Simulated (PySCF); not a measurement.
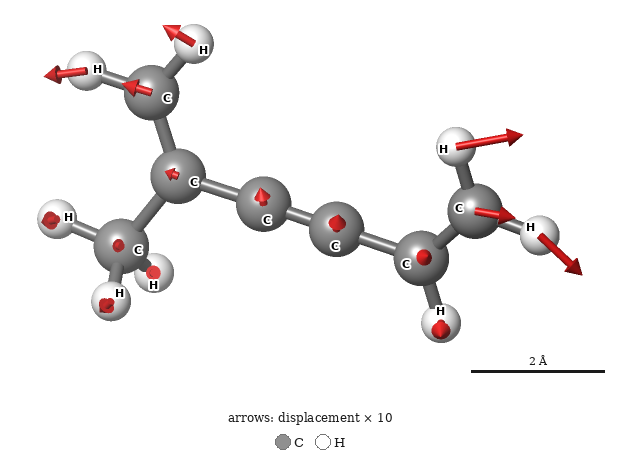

This is a relaxation of C$_{7}$H$_{8}$. The starting structure is drawn; red arrows show the displacements, 10 times their true length. The two geometries are superimposed by the best rigid fit.

Style: ball-and-stick. Shown at a tilt.

The start comes from GFN2-xTB.

The calculation used PySCF, PBE0-D3(BJ)/def2-SVP geometry optimisation, gas phase. 

Question: Atoms of which element are displaced furthest, and by how much?

Answer: Hydrogen: up to 0.10 Å, against 0.06 Å for carbon.

Question: What happened in the run?

Answer: The atom that moves furthest after the best rigid fit is an H atom (0.10 Å). Largest moves by element: H 0.10 Å, C 0.06 Å. Near-neighbour distances that change, for instance: C–H 1.077 → 1.093 Å, C–C 1.413 → 1.428 Å, C–C 1.333 → 1.346 Å, C–H 1.090 → 1.101 Å. After 4 geometry steps the energy has fallen by 0.062 eV.

The PBE0-D3(BJ)/def2-SVP geometry optimisation behind this (15 atoms in its input) took 97 s of wall time on one thread (processor not recorded).
